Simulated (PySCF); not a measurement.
# CH2B2F4O: core binding energies at several levels of theory

How much do the core binding energies of CH2B2F4O (`FCOB(F)B(F)F`) depend on the level of theory, and what does each level cost?

Computed with PySCF 2.14.0, with density-fitted response routines of our own, on a single molecule in the gas phase. Atoms count from 0, in the outputs and in this text.

### 1 Starting geometry

10 atoms, charge 0, multiplicity 1; geometry from: GFN2-xTB. The atoms were then displaced at random by about 0.01 Å, so the start is not that level's minimum.

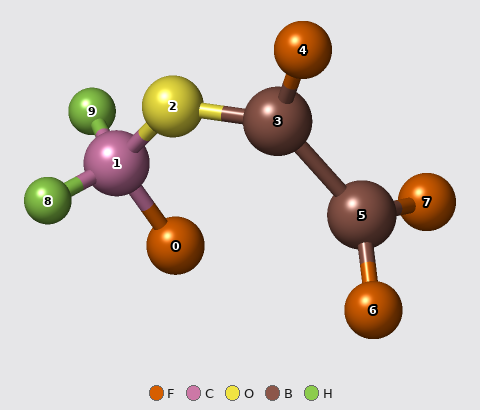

The starting geometry (fluorine orange, carbon pink, oxygen yellow, boron brown, hydrogen green), atoms numbered.

### 2 Relaxing the molecule at PBE0-D3(BJ)/def2-SVP

The job: settings as JSON, then the geometry in Å.

```
{"job": {"xc": "PBE0", "basis": "def2-SVP", "d3": "d3bj", "grid": 1, "shake": 0.01, "kind": "geom"}, "charge": 0, "multiplicity": 1}
F     -0.532600    -1.536640    -0.007830
C     -1.490420    -0.522580    -0.154060
O     -0.945350     0.728410    -0.138090
B      0.398320     1.077360    -0.000580
F      0.518290     2.392640    -0.034020
B      1.701860     0.021680     0.186120
F      2.167020    -0.402580     1.355690
F      2.413350    -0.472000    -0.824970
H     -2.192590    -0.619520     0.703940
H     -1.987440    -0.687710    -1.107250
```

Command:

```bash
> OMP_NUM_THREADS=1 python probes_run.py task.json out
```

This one command runs all jobs of the session in turn.

What it wrote:

```text
step   0  E = -562.81864947  max force = 0.043113
step   1  E = -562.82367681  max force = 0.012742
step   2  E = -562.82410867  max force = 0.003309
step   3  E = -562.82421081  max force = 0.001908
step   4  E = -562.82422838  max force = 0.000957
step   5  E = -562.82425013  max force = 0.000906
step   6  E = -562.82425622  max force = 0.000927
step   7  E = -562.82423345  max force = 0.002906
step   8  E = -562.82428279  max force = 0.001031
step   9  E = -562.82429126  max force = 0.000273
optimisation converged
```

It took 60 s on 1 thread of Arm Neoverse V1, shared host; peak memory 0.5 GiB.

The steps of the relaxation:

| step | energy from step 0 (eV) | largest force component (eV/Å) |
| --- | --- | --- |
| 0 | 0.0000 | 2.2170 |
| 1 | -0.1368 | 0.6552 |
| 2 | -0.1486 | 0.1702 |
| 3 | -0.1513 | 0.0981 |
| 4 | -0.1518 | 0.0492 |
| 5 | -0.1524 | 0.0466 |
| 6 | -0.1526 | 0.0477 |
| 7 | -0.1519 | 0.1494 |
| 8 | -0.1533 | 0.0530 |
| 9 | -0.1535 | 0.0140 |

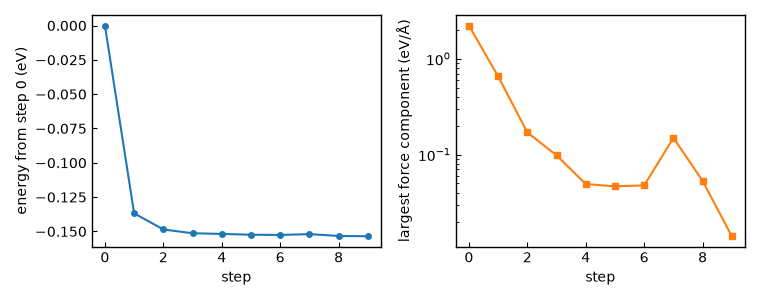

Energy and force, step by step.

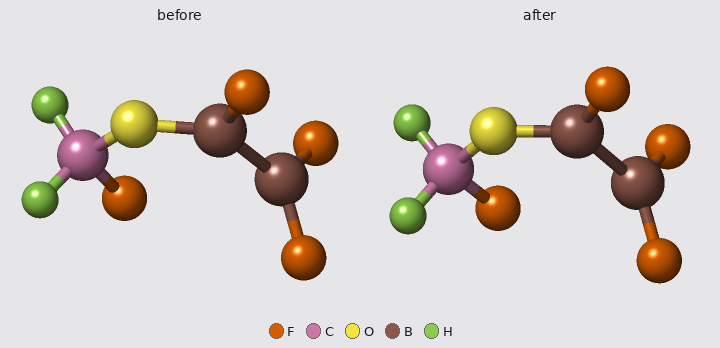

The geometry before (left) and after (right).

Close pairs (by a distance rule), those that changed most:

| bond | before (Å) | after (Å) | change (Å) |
| --- | --- | --- | --- |
| O2–B3 | 1.395 | 1.357 | -0.038 |
| F0–C1 | 1.403 | 1.370 | -0.033 |
| B3–B5 | 1.688 | 1.716 | +0.028 |
| C1–H9 | 1.088 | 1.102 | +0.014 |
| C1–H8 | 1.113 | 1.102 | -0.011 |
| C1–O2 | 1.365 | 1.375 | +0.010 |
| B5–F7 | 1.331 | 1.322 | -0.009 |
| B5–F6 | 1.328 | 1.322 | -0.006 |

The end geometry stands in the next job.

| at the end point | value |
| --- | --- |
| rotational constants (GHz, main isotopes) | 2.164, 1.836, 1.234 |
| dipole moment (D) | 2.75 |

### 3 Core-electron binding energies: SCAN, X2C

The job: settings as JSON, then the geometry in Å.

```
{"job": {"kind": "xps"}, "charge": 0, "multiplicity": 1}
F     -0.346795    -1.442488     0.068183
C     -1.399521    -0.576635    -0.069126
O     -0.973806     0.728965    -0.139982
B      0.320153     1.131680    -0.078755
F      0.497956     2.441262    -0.192564
B      1.618894     0.031263     0.135068
F      2.052400    -0.306616     1.337278
F      2.269184    -0.491874    -0.890106
H     -2.056241    -0.699378     0.806991
H     -1.931677    -0.836943    -0.998042
```

Method: delta-SCF UKS SCAN, pcX-2 on the ionised atom, pcseg-1 elsewhere, spin-free X2C.

What it wrote:

```text
ground state, core basis on atom 0 (F), 153 functions
  cycle   1  E = -563.89306104  |g| = 9.54e-01
  cycle   2  E = -563.59412087  |g| = 1.67e+00
  cycle   3  E = -564.03285203  |g| = 6.96e-02
  cycle   4  E = -564.03360492  |g| = 4.64e-02
  cycle   5  E = -564.03392901  |g| = 1.37e-02
  cycle   6  E = -564.03395542  |g| = 4.22e-03
  cycle   7  E = -564.03395787  |g| = 2.11e-03
  cycle   8  E = -564.03395741  |g| = 5.68e-04
  cycle   9  E = -564.03395894  |g| = 1.42e-04
  E(ground) = -564.02600294 Eh
hole in F 1s of atom 0
  cycle   1  E = -537.64076035  |g| = 2.58e+00
  cycle   2  E = -537.26321849  |g| = 2.31e+00
  cycle   3  E = -538.36422147  |g| = 6.61e-01
  cycle   4  E = -538.44387582  |g| = 4.75e-01
  cycle   5  E = -538.52574420  |g| = 8.98e-02
  cycle   6  E = -538.52811165  |g| = 4.88e-02
  cycle   7  E = -538.52890489  |g| = 1.44e-02
  cycle   8  E = -538.52897569  |g| = 2.81e-03
  cycle   9  E = -538.52897862  |g| = 5.74e-04
  cycle  10  E = -538.52897913  |g| = 1.97e-04
  E(ion) = -538.52867825 Eh   <S^2> = 0.7572   hole on atom = 1.000   binding energy = 693.818 eV
ground state, core basis on atom 1 (C), 153 functions
  cycle   1  E = -563.99465378  |g| = 9.32e-02
  cycle   2  E = -563.99293567  |g| = 1.28e-01
  cycle   3  E = -563.99540932  |g| = 2.17e-02
  cycle   4  E = -563.99546440  |g| = 1.12e-02
  cycle   5  E = -563.99548759  |g| = 1.52e-03
  cycle   6  E = -563.99548585  |g| = 4.04e-04
  E(ground) = -563.98501114 Eh
hole in C 1s of atom 1
  cycle   1  E = -552.58580688  |g| = 1.49e+00
  cycle   2  E = -549.17073487  |g| = 2.87e+00
  cycle   3  E = -552.82004683  |g| = 8.81e-01
  cycle   4  E = -553.03923628  |g| = 4.90e-01
  cycle   5  E = -553.11428590  |g| = 1.34e-01
  cycle   6  E = -553.12002297  |g| = 3.93e-02
  cycle   7  E = -553.12035502  |g| = 2.48e-02
  cycle   8  E = -553.12057538  |g| = 5.54e-03
  cycle   9  E = -553.12059243  |g| = 1.69e-03
  cycle  10  E = -553.12059555  |g| = 1.14e-03
  cycle  11  E = -553.12059676  |g| = 7.42e-04
  cycle  12  E = -553.12059599  |g| = 1.88e-04
  E(ion) = -553.11154166 Eh   <S^2> = 0.7726   hole on atom = 1.000   binding energy = 295.882 eV
ground state, core basis on atom 2 (O), 153 functions
  cycle   1  E = -564.02051441  |g| = 1.03e-01
  cycle   2  E = -564.01918594  |g| = 1.01e-01
  cycle   3  E = -564.02039490  |g| = 5.82e-02
  cycle   4  E = -564.02095636  |g| = 8.50e-03
  cycle   5  E = -564.02096854  |g| = 1.47e-03
  cycle   6  E = -564.02096746  |g| = 2.96e-04
  E(ground) = -564.00767717 Eh
hole in O 1s of atom 2
  cycle   1  E = -543.35921588  |g| = 2.23e+00
  cycle   2  E = -542.76087132  |g| = 2.31e+00
  cycle   3  E = -544.05080917  |g| = 6.15e-01
  cycle   4  E = -544.10245476  |g| = 4.62e-01
  cycle   5  E = -544.16931061  |g| = 5.86e-02
  cycle   6  E = -544.17004605  |g| = 3.55e-02
  cycle   7  E = -544.17044198  |g| = 7.07e-03
  cycle   8  E = -544.17045868  |g| = 1.94e-03
  cycle   9  E = -544.17046002  |g| = 9.61e-04
  cycle  10  E = -544.17046056  |g| = 4.90e-04
  E(ion) = -544.15964645 Eh   <S^2> = 0.7618   hole on atom = 1.000   binding energy = 540.092 eV
ground state, core basis on atom 3 (B), 153 functions
  cycle   1  E = -563.98884759  |g| = 1.07e-01
  cycle   2  E = -563.98449405  |g| = 1.82e-01
  cycle   3  E = -563.99054428  |g| = 1.93e-02
  cycle   4  E = -563.99058526  |g| = 1.41e-02
  cycle   5  E = -563.99061586  |g| = 2.29e-03
  cycle   6  E = -563.99061738  |g| = 4.44e-04
  E(ground) = -563.98161030 Eh
hole in B 1s of atom 3
  cycle   1  E = -556.30194010  |g| = 1.17e+00
  cycle   2  E = -554.59289582  |g| = 1.99e+00
  cycle   3  E = -556.52976626  |g| = 5.78e-01
  cycle   4  E = -556.65912335  |g| = 2.56e-01
  cycle   5  E = -556.67652603  |g| = 1.36e-01
  cycle   6  E = -556.68224140  |g| = 4.12e-02
  cycle   7  E = -556.68282795  |g| = 2.19e-02
  cycle   8  E = -556.68297903  |g| = 1.34e-02
  cycle   9  E = -556.68307241  |g| = 5.17e-03
  cycle  10  E = -556.68309244  |g| = 2.75e-03
  cycle  11  E = -556.68310218  |g| = 8.89e-04
  cycle  12  E = -556.68310382  |g| = 1.49e-04
  E(ion) = -556.67557766 Eh   <S^2> = 0.7934   hole on atom = 1.000   binding energy = 198.807 eV
ground state, core basis on atom 4 (F), 153 functions
  cycle   1  E = -564.03365558  |g| = 1.24e-01
  cycle   2  E = -564.03279846  |g| = 9.56e-02
  cycle   3  E = -564.03336749  |g| = 6.90e-02
  cycle   4  E = -564.03398818  |g| = 7.86e-03
  cycle   5  E = -564.03400219  |g| = 1.06e-03
  cycle   6  E = -564.03400242  |g| = 3.02e-04
  E(ground) = -564.02667211 Eh
hole in F 1s of atom 4
  cycle   1  E = -537.66696745  |g| = 2.58e+00
  cycle   2  E = -537.61475594  |g| = 2.11e+00
  cycle   3  E = -538.47449192  |g| = 4.46e-01
  cycle   4  E = -538.44372220  |g| = 5.08e-01
  cycle   5  E = -538.54593768  |g| = 5.99e-02
  cycle   6  E = -538.54683475  |g| = 3.62e-02
  cycle   7  E = -538.54725280  |g| = 8.48e-03
  cycle   8  E = -538.54727774  |g| = 2.65e-03
  cycle   9  E = -538.54728050  |g| = 8.36e-04
  cycle  10  E = -538.54728121  |g| = 1.91e-04
  E(ion) = -538.54690611 Eh   <S^2> = 0.7564   hole on atom = 1.000   binding energy = 693.340 eV
ground state, core basis on atom 5 (B), 153 functions
  cycle   1  E = -563.98965878  |g| = 1.21e-01
  cycle   2  E = -563.98525872  |g| = 2.01e-01
  cycle   3  E = -563.99162482  |g| = 1.52e-02
  cycle   4  E = -563.99163635  |g| = 1.28e-02
  cycle   5  E = -563.99166849  |g| = 2.51e-03
  cycle   6  E = -563.99166869  |g| = 4.25e-04
  E(ground) = -563.98319196 Eh
hole in B 1s of atom 5
  cycle   1  E = -556.28542354  |g| = 1.16e+00
  cycle   2  E = -554.46219926  |g| = 1.94e+00
  cycle   3  E = -556.47601308  |g| = 5.94e-01
  cycle   4  E = -556.60976642  |g| = 3.18e-01
  cycle   5  E = -556.64362352  |g| = 1.40e-01
  cycle   6  E = -556.64968625  |g| = 5.73e-02
  cycle   7  E = -556.65067939  |g| = 1.84e-02
  cycle   8  E = -556.65078122  |g| = 8.04e-03
  cycle   9  E = -556.65080335  |g| = 2.92e-03
  cycle  10  E = -556.65080740  |g| = 1.43e-03
  cycle  11  E = -556.65080827  |g| = 7.47e-04
  cycle  12  E = -556.65080688  |g| = 4.91e-04
  E(ion) = -556.64497981 Eh   <S^2> = 0.7676   hole on atom = 1.000   binding energy = 199.683 eV
ground state, core basis on atom 6 (F), 153 functions
  cycle   1  E = -564.03389980  |g| = 1.25e-01
  cycle   2  E = -564.03291264  |g| = 1.01e-01
  cycle   3  E = -564.03362941  |g| = 6.92e-02
  cycle   4  E = -564.03426772  |g| = 5.96e-03
  cycle   5  E = -564.03427399  |g| = 8.69e-04
  cycle   6  E = -564.03427439  |g| = 1.32e-04
  E(ground) = -564.02694486 Eh
hole in F 1s of atom 6
  cycle   1  E = -537.66244139  |g| = 2.58e+00
  cycle   2  E = -537.63447062  |g| = 2.11e+00
  cycle   3  E = -538.47642189  |g| = 4.52e-01
  cycle   4  E = -538.46946589  |g| = 4.59e-01
  cycle   5  E = -538.53794214  |g| = 3.73e-02
  cycle   6  E = -538.53830209  |g| = 2.23e-02
  cycle   7  E = -538.53844243  |g| = 7.87e-03
  cycle   8  E = -538.53846161  |g| = 2.59e-03
  cycle   9  E = -538.53846397  |g| = 1.60e-03
  cycle  10  E = -538.53846475  |g| = 2.37e-04
  E(ion) = -538.53834937 Eh   <S^2> = 0.7564   hole on atom = 1.000   binding energy = 693.580 eV
```

Wall time 48 s (1 thread of Arm Neoverse V1, shared host); peak memory 0.52 GiB.

The holes in one table. −ε is the ground-state orbital energy:

| hole | stands for | environment | ΔSCF (eV) | −ε (eV) | ⟨S²⟩ |
| --- | --- | --- | --- | --- | --- |
| F1s on F0 | F0 | fluorine on an sp3 carbon | 693.82 | 667.8 | 0.757 |
| C1s on C1 | C1 | sp3 CH2 bonded to F and O | 295.88 | 278.1 | 0.773 |
| O1s on O2 | O2 | oxygen bonded to C, B | 540.09 | 518.2 | 0.762 |
| B1s on B3 | B3 | boron bonded to B, F, O | 198.81 | 182.3 | 0.793 |
| F1s on F4 | F4 | fluorine bonded to B | 693.34 | 667.1 | 0.756 |
| B1s on B5 | B5 | boron bonded to B, 2 F | 199.68 | 182.8 | 0.768 |
| F1s on F6 | F6, F7 | fluorine bonded to B | 693.58 | 667.2 | 0.756 |

Each hole run stands for the others of its class of like atoms.

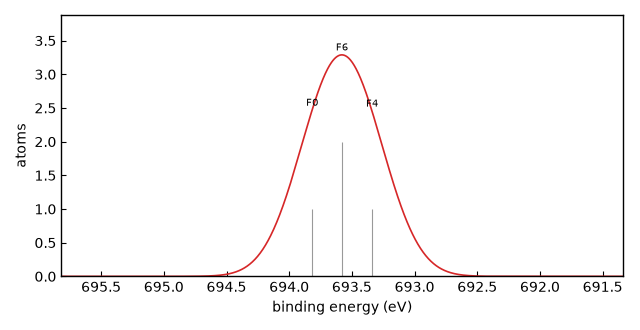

The F1s photoelectron lines, weighted by the number of atoms. Lines are broadened to a width of 0.60 eV (Gaussian).

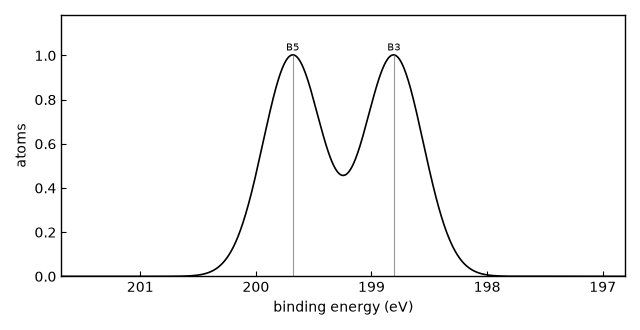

The B1s photoelectron lines, weighted by the number of atoms. Lines are broadened to a width of 0.60 eV (Gaussian).

### 4 X-ray photoelectron lines: B3LYP, X2C

Same as in step 3 but for these lines:

```diff
@@ -1,2 +1,2 @@
-{"job": {"kind": "xps"}, "charge": 0, "multiplicity": 1}
+{"job": {"kind": "xps", "xc": "B3LYP"}, "charge": 0, "multiplicity": 1}
 F     -0.346795    -1.442488     0.068183
```

Level: delta-SCF UKS B3LYP, pcX-2 on the ionised atom, pcseg-1 elsewhere, spin-free X2C.

What it wrote:

```text
ground state, core basis on atom 0 (F), 153 functions
  cycle   1  E = -564.04709866  |g| = 9.64e-01
  cycle   2  E = -563.82644327  |g| = 1.52e+00
  cycle   3  E = -564.19887110  |g| = 5.06e-02
  cycle   4  E = -564.19905567  |g| = 4.20e-02
  cycle   5  E = -564.19935126  |g| = 9.18e-03
  cycle   6  E = -564.19936417  |g| = 2.81e-03
  cycle   7  E = -564.19936527  |g| = 4.98e-04
  E(ground) = -564.19998449 Eh
hole in F 1s of atom 0
  cycle   1  E = -537.81866504  |g| = 2.60e+00
  cycle   2  E = -537.71548977  |g| = 2.19e+00
  cycle   3  E = -538.64139497  |g| = 4.68e-01
  cycle   4  E = -538.65773754  |g| = 3.91e-01
  cycle   5  E = -538.71338834  |g| = 3.88e-02
  cycle   6  E = -538.71373902  |g| = 2.40e-02
  cycle   7  E = -538.71392834  |g| = 4.22e-03
  cycle   8  E = -538.71393474  |g| = 1.04e-03
  cycle   9  E = -538.71393535  |g| = 1.90e-04
  E(ion) = -538.71455442 Eh   <S^2> = 0.7549   hole on atom = 1.000   binding energy = 693.494 eV
ground state, core basis on atom 1 (C), 153 functions
  cycle   1  E = -564.15442155  |g| = 7.45e-02
  cycle   2  E = -564.15357353  |g| = 9.64e-02
  cycle   3  E = -564.15502871  |g| = 1.15e-02
  cycle   4  E = -564.15504191  |g| = 6.56e-03
  cycle   5  E = -564.15504858  |g| = 7.29e-04
  cycle   6  E = -564.15505038  |g| = 1.76e-04
  E(ground) = -564.15556897 Eh
hole in C 1s of atom 1
  cycle   1  E = -552.74864401  |g| = 1.50e+00
  cycle   2  E = -549.98328324  |g| = 2.64e+00
  cycle   3  E = -553.05481363  |g| = 7.54e-01
  cycle   4  E = -553.22332750  |g| = 4.00e-01
  cycle   5  E = -553.27471083  |g| = 1.06e-01
  cycle   6  E = -553.27833402  |g| = 3.04e-02
  cycle   7  E = -553.27858162  |g| = 1.50e-02
  cycle   8  E = -553.27866231  |g| = 2.19e-03
  cycle   9  E = -553.27866600  |g| = 9.28e-04
  cycle  10  E = -553.27866680  |g| = 6.52e-04
  cycle  11  E = -553.27866742  |g| = 2.27e-04
  E(ion) = -553.27916490 Eh   <S^2> = 0.7616   hole on atom = 1.000   binding energy = 295.962 eV
ground state, core basis on atom 2 (O), 153 functions
  cycle   1  E = -564.17872290  |g| = 6.91e-02
  cycle   2  E = -564.17845782  |g| = 5.06e-02
  cycle   3  E = -564.17867737  |g| = 3.52e-02
  cycle   4  E = -564.17887457  |g| = 3.94e-03
  cycle   5  E = -564.17887800  |g| = 6.53e-04
  cycle   6  E = -564.17887713  |g| = 8.40e-05
  E(ground) = -564.17899084 Eh
hole in O 1s of atom 2
  cycle   1  E = -543.53163833  |g| = 2.24e+00
  cycle   2  E = -543.12168154  |g| = 2.22e+00
  cycle   3  E = -544.27920901  |g| = 4.45e-01
  cycle   4  E = -544.30584242  |g| = 3.25e-01
  cycle   5  E = -544.33899480  |g| = 3.48e-02
  cycle   6  E = -544.33932368  |g| = 1.28e-02
  cycle   7  E = -544.33937468  |g| = 3.56e-03
  cycle   8  E = -544.33938023  |g| = 8.91e-04
  cycle   9  E = -544.33938010  |g| = 2.87e-04
  E(ion) = -544.33957779 Eh   <S^2> = 0.7567   hole on atom = 1.000   binding energy = 539.858 eV
ground state, core basis on atom 3 (B), 153 functions
  cycle   1  E = -564.15161142  |g| = 6.28e-02
  cycle   2  E = -564.15072772  |g| = 8.91e-02
  cycle   3  E = -564.15211963  |g| = 1.12e-02
  cycle   4  E = -564.15213538  |g| = 6.37e-03
  cycle   5  E = -564.15214377  |g| = 9.10e-04
  cycle   6  E = -564.15214339  |g| = 1.48e-04
  E(ground) = -564.15241964 Eh
hole in B 1s of atom 3
  cycle   1  E = -556.44720464  |g| = 1.17e+00
  cycle   2  E = -555.26209015  |g| = 1.79e+00
  cycle   3  E = -556.72981391  |g| = 4.58e-01
  cycle   4  E = -556.81647739  |g| = 2.11e-01
  cycle   5  E = -556.82861971  |g| = 1.07e-01
  cycle   6  E = -556.83211144  |g| = 4.21e-02
  cycle   7  E = -556.83273616  |g| = 1.17e-02
  cycle   8  E = -556.83278900  |g| = 3.48e-03
  cycle   9  E = -556.83280236  |g| = 1.62e-03
  cycle  10  E = -556.83280601  |g| = 1.07e-03
  cycle  11  E = -556.83280856  |g| = 2.56e-04
  E(ion) = -556.83308859 Eh   <S^2> = 0.7653   hole on atom = 1.000   binding energy = 199.169 eV
ground state, core basis on atom 4 (F), 153 functions
  cycle   1  E = -564.19994283  |g| = 8.53e-02
  cycle   2  E = -564.19967145  |g| = 5.74e-02
  cycle   3  E = -564.19988977  |g| = 4.14e-02
  cycle   4  E = -564.20013341  |g| = 4.39e-03
  cycle   5  E = -564.20013616  |g| = 1.21e-03
  cycle   6  E = -564.20013751  |g| = 1.14e-04
  E(ground) = -564.20069860 Eh
hole in F 1s of atom 4
  cycle   1  E = -537.84252302  |g| = 2.60e+00
  cycle   2  E = -537.90734527  |g| = 2.06e+00
  cycle   3  E = -538.69550488  |g| = 3.38e-01
  cycle   4  E = -538.68387086  |g| = 3.51e-01
  cycle   5  E = -538.73058326  |g| = 2.72e-02
  cycle   6  E = -538.73079149  |g| = 1.32e-02
  cycle   7  E = -538.73084601  |g| = 3.28e-03
  cycle   8  E = -538.73084990  |g| = 6.96e-04
  cycle   9  E = -538.73084985  |g| = 2.49e-04
  E(ion) = -538.73136049 Eh   <S^2> = 0.7543   hole on atom = 1.000   binding energy = 693.056 eV
ground state, core basis on atom 5 (B), 153 functions
  cycle   1  E = -564.15283673  |g| = 7.72e-02
  cycle   2  E = -564.15169060  |g| = 1.11e-01
  cycle   3  E = -564.15361863  |g| = 8.65e-03
  cycle   4  E = -564.15362469  |g| = 6.13e-03
  cycle   5  E = -564.15363278  |g| = 1.06e-03
  cycle   6  E = -564.15363280  |g| = 1.41e-04
  E(ground) = -564.15413891 Eh
hole in B 1s of atom 5
  cycle   1  E = -556.43244531  |g| = 1.16e+00
  cycle   2  E = -554.73934742  |g| = 1.85e+00
  cycle   3  E = -556.63241167  |g| = 5.88e-01
  cycle   4  E = -556.76836329  |g| = 2.78e-01
  cycle   5  E = -556.79616454  |g| = 1.13e-01
  cycle   6  E = -556.80064745  |g| = 4.50e-02
  cycle   7  E = -556.80128620  |g| = 1.27e-02
  cycle   8  E = -556.80133709  |g| = 4.25e-03
  cycle   9  E = -556.80134454  |g| = 1.05e-03
  cycle  10  E = -556.80134587  |g| = 5.42e-04
  cycle  11  E = -556.80134578  |g| = 2.28e-04
  E(ion) = -556.80185640 Eh   <S^2> = 0.7583   hole on atom = 1.000   binding energy = 200.066 eV
ground state, core basis on atom 6 (F), 153 functions
  cycle   1  E = -564.20051007  |g| = 8.55e-02
  cycle   2  E = -564.20022743  |g| = 5.86e-02
  cycle   3  E = -564.20047449  |g| = 4.08e-02
  cycle   4  E = -564.20070932  |g| = 2.37e-03
  cycle   5  E = -564.20071031  |g| = 6.24e-04
  cycle   6  E = -564.20070999  |g| = 9.73e-05
  E(ground) = -564.20111610 Eh
hole in F 1s of atom 6
  cycle   1  E = -537.83931596  |g| = 2.60e+00
  cycle   2  E = -537.90849086  |g| = 2.07e+00
  cycle   3  E = -538.69133890  |g| = 3.39e-01
  cycle   4  E = -538.69151806  |g| = 3.10e-01
  cycle   5  E = -538.72237019  |g| = 1.83e-02
  cycle   6  E = -538.72247774  |g| = 7.66e-03
  cycle   7  E = -538.72249470  |g| = 3.50e-03
  cycle   8  E = -538.72249848  |g| = 6.20e-04
  cycle   9  E = -538.72249856  |g| = 4.29e-04
  E(ion) = -538.72289752 Eh   <S^2> = 0.7544   hole on atom = 1.000   binding energy = 693.298 eV
```

It took 64 s on 1 thread of Arm Neoverse V1, shared host; peak memory 0.62 GiB.

The holes in one table. −ε is the ground-state orbital energy:

| hole | stands for | environment | ΔSCF (eV) | −ε (eV) | ⟨S²⟩ |
| --- | --- | --- | --- | --- | --- |
| F1s on F0 | F0 | fluorine on an sp3 carbon | 693.49 | 673.2 | 0.755 |
| C1s on C1 | C1 | sp3 CH2 bonded to F and O | 295.96 | 281.5 | 0.762 |
| O1s on O2 | O2 | oxygen bonded to C, B | 539.86 | 522.4 | 0.757 |
| B1s on B3 | B3 | boron bonded to B, F, O | 199.17 | 186.0 | 0.765 |
| F1s on F4 | F4 | fluorine bonded to B | 693.06 | 672.5 | 0.754 |
| B1s on B5 | B5 | boron bonded to B, 2 F | 200.07 | 186.4 | 0.758 |
| F1s on F6 | F6, F7 | fluorine bonded to B | 693.30 | 672.6 | 0.754 |

Each hole run stands for the others of its class of like atoms.

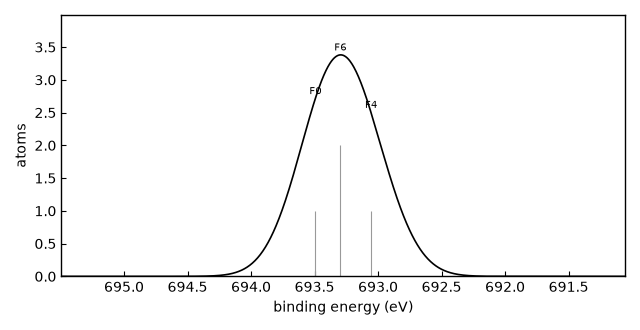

The F1s photoelectron lines, weighted by the number of atoms. Lines are broadened to a width of 0.60 eV (Gaussian).

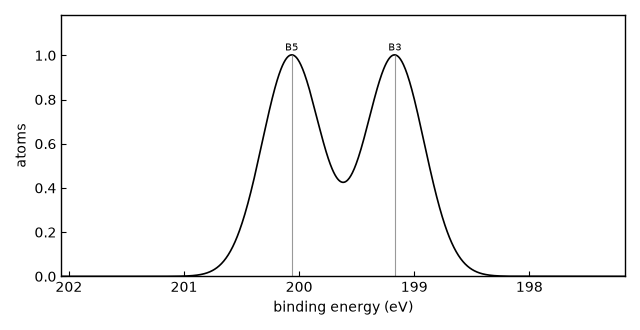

The B1s photoelectron lines, weighted by the number of atoms. Lines are broadened to a width of 0.60 eV (Gaussian).

[end of part 1 of 4]
